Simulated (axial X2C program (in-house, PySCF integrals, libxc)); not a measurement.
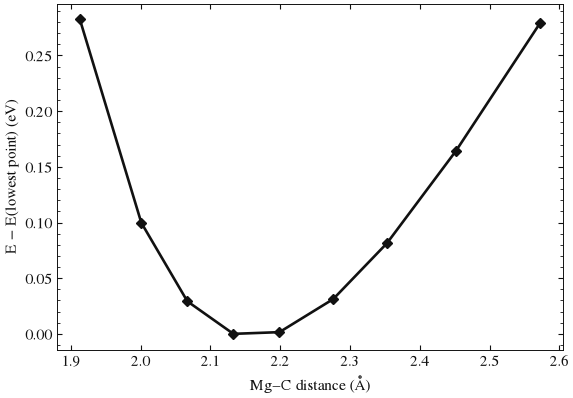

Fig. 1: Energy at 9 bond lengths, for one set of occupations held fixed; the line joins the points. A polynomial of degree 6 through 9 points gives rₑ = 2.161 Å, ωₑ = 457.0 cm⁻¹, ωₑxₑ = 5.2 cm⁻¹ and Bₑ = 0.4512 cm⁻¹. The minimum lies 1.07 eV below Mg + C⁻, each computed as one determinant at the same level.

Relativistic diatomic calculation, with input and output: MgC⁻

System: MgC⁻, single determinant with M_S = 1/2 and |Λ| = 0 (not the lowest found).
Method: PBE0, spin-free X2C-1e, Mg dyall-av3z, C dyall-av3z (cores contracted) (axial X2C program (in-house, PySCF integrals, libxc)).

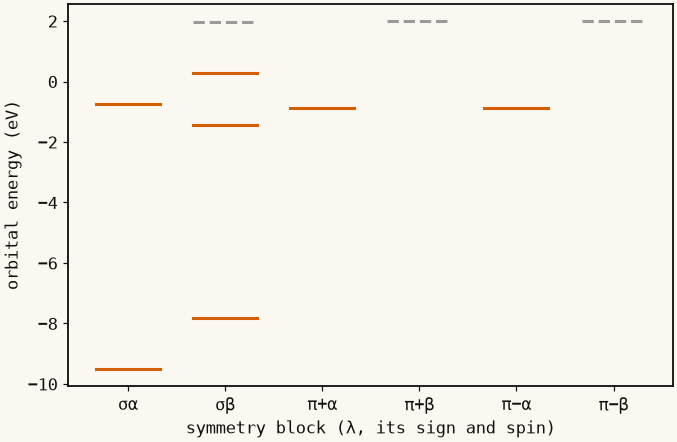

Fig. 2: Orbital energies near the frontier at 2.20 Å, filled (solid) and empty (dashed); a label such as π−α means λ = −1 and α spin. The highest filled orbital (σβ; 36 % Mg s, 29 % Mg p) lies at 0.28 eV, the lowest empty one (σβ; 94 % Mg p, 4 % Mg s) at 1.98 eV. A filled level above zero is held only by the finite basis .

These pictures come from the run below.

The input:
```
{"zs": [12, 6], "q": -1, "bas": ["dyall-av3z", "dyall-av3z"], "levels": ["PBE0", "HF", "PBEsol"], "cc": true, "r0": 1.99, "thr": -2.0, "nmax": 90, "npts": 10, "nst": 2, "ntry": 6}
```

The line is the task of a batch: nuclear charges, charge, bases, the levels to run, a first guess of the distance and further settings. This report covers PBE0 without spin-orbit coupling. The log is that of the reference distance 2.199 Å, started from orbitals converged before.

The run was one of a batch that the task file lists, launched with:
```bash
python <driver script> task.json out
```

Log:
```
spin-free X2C-1e  PBE0
basis functions 153  fitting functions 649  grid points 4358
iter        total energy     max residual
   1       -238.194849623     4.83e-05
   2       -238.194849671     2.83e-05
   3       -238.194849687     2.30e-05
   4       -238.194849696     1.65e-05
converged
one-electron -368.79916244  Coulomb 135.05715820  exact exchange -5.30753526  xc functional -16.47171274  nuclear repulsion 17.32640254
```

The points of the curve:

| R (Å) | E (hartree) | dipole (D; origin at the first atom, positive when the second is positive) | highest filled (eV) | lowest empty (eV) |
| --- | --- | --- | --- | --- |
| 1.913 | −238.184529 | −2.59 | 0.39 | 1.96 |
| 2.001 | −238.191239 | −2.95 | 0.35 | 1.97 |
| 2.067 | −238.193833 | −3.22 | 0.33 | 1.97 |
| 2.133 | −238.194906 | −3.48 | 0.30 | 1.98 |
| 2.199 | −238.194850 | −3.75 | 0.28 | 1.98 |
| 2.276 | −238.193758 | −4.06 | 0.25 | 1.98 |
| 2.353 | −238.191918 | −4.39 | 0.23 | 1.98 |
| 2.452 | −238.188866 | −4.82 | 0.20 | 1.98 |
| 2.573 | −238.184633 | −5.39 | 0.18 | 1.98 |

Summary:

- outcome: converged; a filled level lies above zero
- bond length rₑ: 2.161 Å
- ωₑ: 457.0 cm⁻¹
- energy at the minimum: −238.19500 hartree
- depth below the fragments: 1.07 eV
- largest ⟨S²⟩ along the curve: 1.79
- hardware: 1 thread of Arm Neoverse V1, 24 GiB of memory available, shared host
- wall time: 5.2 s
- peak memory: 0.45 GiB

Remarks:

The highest filled level (PBE0, up to 0.39 eV) lies above zero. That is common for anions, where the functional's self-interaction leaves the outer electrons unbound; only the finite basis holds them, so such levels depend on it. ⟨S²⟩ reaches 1.79 where a pure state of this multiplicity has 0.75, so the determinant is spin-contaminated. Limits: 9 of the 10 points asked for were kept.
